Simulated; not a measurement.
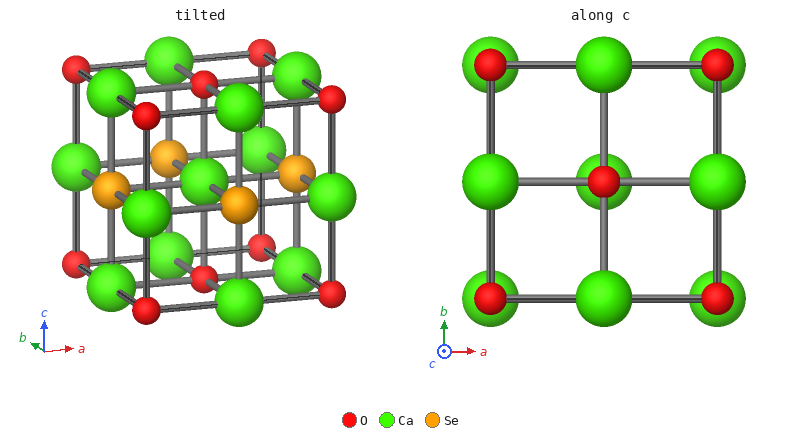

An orthographic ball-and-stick view of the structure, slightly off an axis and along the c axis. The edges of the conventional unit cell are marked.

Ca2SeO, space group Cmmm (No. 65), a = 5.411 Å, b = 5.572 Å, c = 5.494 Å, α = 90.00°, β = 90.00°, γ = 90.00°. Origin of the cell: a structure type filled with these elements by a generator (whether the compound takes this form wasn't checked). The cell was then strained or its atoms displaced on purpose. The program was used for an electronic-structure calculation on it.

This one geometry was computed with an electronic-structure code (DFT, plane waves, PAW) at three levels of theory: HSE06, PBE and r2SCAN. It was relaxed with r2SCAN and then strained.

Question: How does the band gap change with the level of theory?

Answer: PBE: a gap of 2.05 eV, direct; r2SCAN: a gap of 2.51 eV, direct; HSE06: a gap of 3.23 eV, direct.

Question: Collect the results in a table.

Answer:
| level | cutoff (eV) | k-mesh of the run's cell | gap (eV) | pressure (GPa) |
| --- | --- | --- | --- | --- |
| HSE06 | 420 | 4×4×4 | 3.23 | 0.3 |
| PBE | 420 | 6×6×6 | 2.05 | 1.1 |
| r2SCAN | 500 | 6×6×6 | 2.51 | 0.1 |

Gaps are taken on the k-mesh, the band path or extra points of each run.

Wall times with 4 atoms in the input: PBE single point, 1.8 s; r2SCAN single point, 4.5 s; HSE06 single point, 28 s. They ran on 4 threads (processor not recorded). This isn't a like-for-like benchmark. The program was a development build.
